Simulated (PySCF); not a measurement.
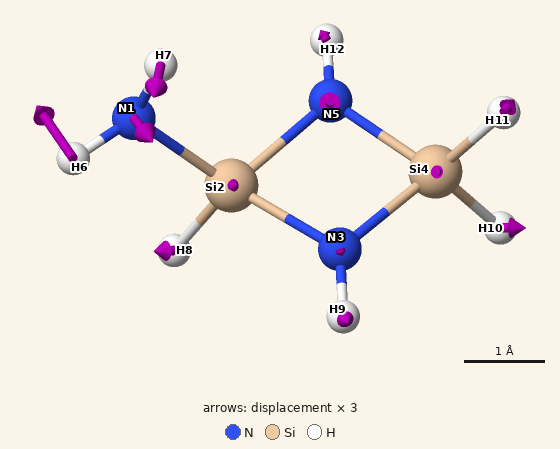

A relaxation of Si2N3H7. The starting structure is drawn; purple arrows show the displacements, 3 times their true length. The two geometries are superimposed by the best rigid fit.

A ball-and-stick model, seen at a tilt.

The start comes from GFN2-xTB. Its atoms were then displaced at random by about 0.01 Å.

All numbers below come from PBE0-D3(BJ)/def2-SVP geometry optimisation, gas phase (PySCF 2.14.0, density-fitted response routines). 

Q: Atoms of which element are displaced furthest, and by how much?

A: Hydrogen: up to 0.40 Å, against 0.20 Å for nitrogen.

Q: What happened in the run?

A: The atom that moves furthest after the best rigid fit is H6 (0.40 Å). Largest moves by element: H 0.40 Å, N 0.20 Å, Si 0.04 Å. Some distances before and after: Si2–H8 1.450 → 1.494 Å, N3–H9 0.973 → 1.009 Å, N3–Si4 1.706 → 1.742 Å, Si4–H11 1.465 → 1.500 Å. Among the angles between lasting bonds that change: Si2–N1–H7 116.1° → 123.9°, N1–Si2–N5 112.2° → 117.4°, H10–Si4–H11 111.2° → 106.6°. The energy falls by 5.59 kcal/mol in 12 geometry steps.

The PBE0-D3(BJ)/def2-SVP geometry optimisation behind this (12 atoms in its input) took 67 s of wall time on one thread of Arm Neoverse V1, with a peak memory of 0.47 GiB. The host was shared with other jobs, which can slow a run.
